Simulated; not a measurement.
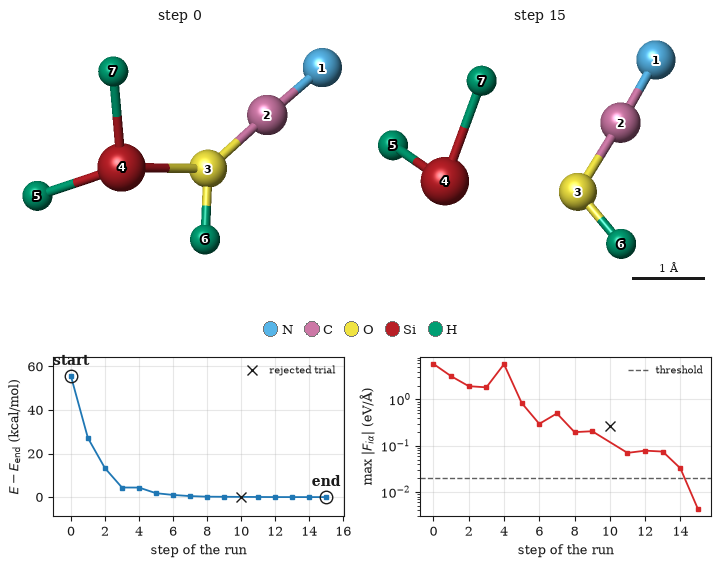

First and last geometry of a relaxation of CH3NOSi, with the history of the run. A ball-and-stick model, seen at a tilt.

The run was meant to prepare an end point of a later path (hydrogen shift) calculation, from a guessed geometry; whether the relaxed structure still is that end point isn't judged here.

The calculation used RKS PBE0-D4/def2-SVP. (no spin polarisation; force threshold 0.02 eV/Å; at most 50 steps)

**Did the run converge, and what did it change?**

It converged. The largest move after the best rigid fit is that of H6, 0.80 Å. By element the largest moves are H 0.80 Å, Si 0.59 Å, N 0.40 Å, O 0.35 Å, C 0.15 Å. Some distances before and after: Si4–H6 1.865 → 2.835 Å, O3–Si4 1.650 → 2.291 Å, C2–Si4 2.745 → 3.250 Å, Si4–H5 1.457 → 1.529 Å. Bonds break: O3–Si4 (1.65 → 2.29 Å). Bond angles that change, for instance: H5–Si4–H7 113.1° → 92.5°, C2–O3–H6 131.0° → 112.6°. Over 14 accepted moves (15 points after the start) the energy falls by 55.6 kcal/mol. The largest force component goes from 5.9 to 0.0043 eV/Å. The line search rejected the trial step at point 10 of the run, counted from 0. The run took 39 s on 1 thread of Arm Neoverse V2, on a shared host, peak memory 0.16 GiB.
